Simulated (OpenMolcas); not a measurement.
**A workflow on [WCl5O]2− ([WOCl5]2-)**

Wanted: a series of 11 runs (ROHF/ANO-RCC-MB, CASSCF(5,7)/ANO-RCC-VDZ, CASPT2[IPEA 0](5,7)/ANO-RCC-VDZ, SC-NEVPT2(5,7)/ANO-RCC-VDZ, MC-PDFT[tOreLYP](5,7)/ANO-RCC-VDZ) of Cl5OW. 

Program for the calculation: OpenMolcas 26.06.

### 1 The molecule

[WCl5O]2− has 7 atoms, charge -2, and is taken as a doublet. As SMILES, `[O]=[W-2]([Cl])([Cl])([Cl])([Cl])[Cl]`. Geometry: a GFN2-xTB relaxation, a rough one for these elements and not checked as a minimum.

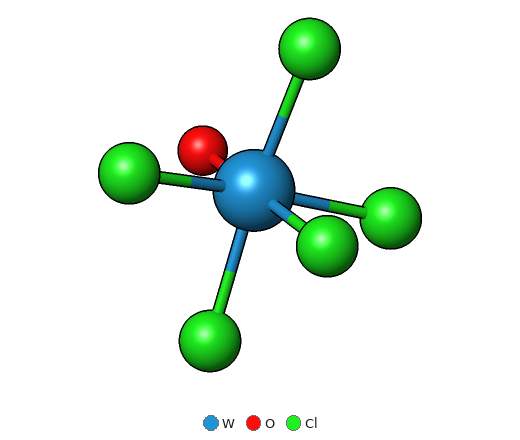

The structure, seen from a chosen angle (tungsten blue, oxygen red, chlorine green).

### 2 The energy at ROHF/ANO-RCC-MB (DKH2) (run 1)

Contents of step1.input:

```
&GATEWAY
 COORD
 7
 angstrom
 W       -0.001790       0.001640       0.214740
 O       -0.019740       0.002880       1.899130
 Cl       0.014020       0.008910      -2.168480
 Cl       2.450590      -0.002210       0.034620
 Cl      -2.454410      -0.016800      -0.007690
 Cl      -0.003770       2.452990       0.017420
 Cl       0.015100      -2.447400       0.010250
 BASIS=ANO-RCC-MB
 GROUP=NoSym

&SEWARD

&SCF
 UHF
 CHARGE=-2
 SPIN=2
 PRORBITALS=1

&RASSCF
 FILEORB=$Project.UnaOrb
 SPIN=2
 NACTEL=1 0 0
 INACTIVE=84
 RAS2=1
 OUTORBITALS=Canonical
 ORBLISTING=Few
```

Started as:

```sh
export MOLCAS_MEM=1860
pymolcas step1.input > step1.log
```

Output, shortened:

```text
--- Start Module: gateway ---
[...]
--- Stop Module: gateway /rc=_RC_ALL_IS_WELL_ ---
[...]
      Basis functions           93
[...]
--- Start Module: scf ---
[...]
       Convergence after  22 Iterations
[...]
::    Total SCF energy                             -18507.1134323022
[...]
      Total spin, S                                     0.6325831261
[...]
--- Stop Module: scf /rc=_RC_ALL_IS_WELL_ ---
[...]
--- Start Module: rasscf ---
[...]
      Number of active orbitals                  1
[...]
      Spin quantum number                      0.5
[...]
      Active orbitals                            1
[...]
      Number of CSFs                             1
[...]
      Number of root(s) required                 1
[...]
      Convergence after 10 iterations
[...]
      printout of CI-coefficients larger than  0.05 for root  1
      energy=  -18507.107423
      conf/sym  1     Coeff  Weight
             1  u   1.00000 1.00000
      Natural orbitals and occupation numbers for root  1
      sym 1:   1.000000
      ************************************************************************************************************************
      *                                                    Final results                                                     *
[...]
::    RASSCF root number  1 Total energy: -18507.10742330
[...]
      Total electronic charge=  169.000000
      Total            charge=   -2.000000
[...]
      Dipole Moment (debye):
      Origin of the operator (angstrom)=    0.0003    0.0005   -0.0108
                   X=  4.3259E-03               Y=  2.0436E-03               Z=  2.0778E+00           Total=  2.0778E+00
      Center of Charge (angstrom)
[...]
--- Stop Module: rasscf /rc=_RC_ALL_IS_WELL_ ---
[...]
```

It took 48 s on 1 thread of Arm Neoverse V1, shared host; peak memory 0.53 GiB.

### 3 The vertical excitations at CASSCF(5,7)/ANO-RCC-VDZ (DKH2, RICD fitting, 10 states averaged) (run 2)

Contents of step2.inp:

```
* Cl5OW CASSCF
&GATEWAY
Coord
7
angstrom
W       -0.001790       0.001640       0.214740
O       -0.019740       0.002880       1.899130
Cl       0.014020       0.008910      -2.168480
Cl       2.450590      -0.002210       0.034620
Cl      -2.454410      -0.016800      -0.007690
Cl      -0.003770       2.452990       0.017420
Cl       0.015100      -2.447400       0.010250
Basis=ANO-RCC-MB
Group=NoSym
&SEWARD
&RASSCF
FileOrb=$CurrDir/step1.RasOrb
Alter=2
1 68 83
1 69 84
Spin=2
Nactel=5 0 0
Inactive=82
Ras2=7
CIRoot=10 10 1
OrbListing=Nothing
>>> COPY $Project.RunFile RUNFIL1
>>> COPY $Project.RasOrb INPORB
&GATEWAY
Coord
7
angstrom
W       -0.001790       0.001640       0.214740
O       -0.019740       0.002880       1.899130
Cl       0.014020       0.008910      -2.168480
Cl       2.450590      -0.002210       0.034620
Cl      -2.454410      -0.016800      -0.007690
Cl      -0.003770       2.452990       0.017420
Cl       0.015100      -2.447400       0.010250
Basis=ANO-RCC-VDZ
Group=NoSym
RICD
&SEWARD
>>> COPY $Project.RunFile RUNFIL2
&EXPBAS
&RASSCF
FileOrb=$Project.ExpOrb
Spin=2
Nactel=5 0 0
Inactive=82
Ras2=7
CIRoot=10 10 1
OrbListing=Few
```

Started as:

```sh
export MOLCAS_MEM=1860
pymolcas step2.inp > step2.log
```

Output, shortened:

```text
[...]
      Basis functions           93
[...]
      Number of active orbitals                  7
[...]
      Spin quantum number                      0.5
[...]
      Active orbitals                            7
[...]
      Number of CSFs                           490
[...]
      Number of root(s) required                10
[...]
      Convergence after 22 iterations
[...]
      Natural orbitals and occupation numbers for root  1
      sym 1:   1.905852   1.905812   0.999343   0.094095   0.094055   0.000409   0.000434
      Natural orbitals and occupation numbers for root  2
      sym 1:   1.879229   1.946661   0.024022   1.027470   0.118648   0.003837   0.000133
      Natural orbitals and occupation numbers for root  3
      sym 1:   1.946677   1.879215   0.024031   0.118661   1.027458   0.003823   0.000136
[...]
::    RASSCF root number  1 Total energy: -18507.19163878
::    RASSCF root number  2 Total energy: -18507.09046719
[...]
      Basis functions          133
[...]
      Convergence after 13 iterations
[...]
      Natural orbitals and occupation numbers for root  7
      sym 1:   1.923323   1.161136   1.583060   0.084450   0.083498   0.002625   0.161909
      Natural orbitals and occupation numbers for root  8
      sym 1:   1.551253   1.439571   0.993833   0.559624   0.448888   0.003611   0.003220
      Natural orbitals and occupation numbers for root  9
      sym 1:   1.446547   1.544481   0.992159   0.456098   0.552603   0.005079   0.003032
      Natural orbitals and occupation numbers for root 10
      sym 1:   1.172050   1.906024   0.863208   0.840777   0.080894   0.005005   0.132042
      ************************************************************************************************************************
      *                                                    Final results                                                     *
[...]
::    RASSCF root number  7 Total energy: -18507.11451396
::    RASSCF root number  8 Total energy: -18507.10952740
::    RASSCF root number  9 Total energy: -18507.10349093
::    RASSCF root number 10 Total energy: -18507.10187312
[...]
      Total electronic charge=  169.000000
      Total            charge=   -2.000000
[...]
      Dipole Moment (debye):
      Origin of the operator (angstrom)=    0.0003    0.0005   -0.0108
                   X= -1.1409E-02               Y=  2.7190E-03               Z=  3.8021E+00           Total=  3.8021E+00
      Center of Charge (angstrom)
[...]
```

It took 1.8 min on 1 thread of Arm Neoverse V1, shared host; peak memory 0.61 GiB.

The roots found:

```csv
excited state,energy (eV)
1,2.593
2,2.680
3,2.936
4,5.413
5,5.435
6,5.436
7,5.572
8,5.736
9,5.780
```

(Continued in part 2 of 2.)
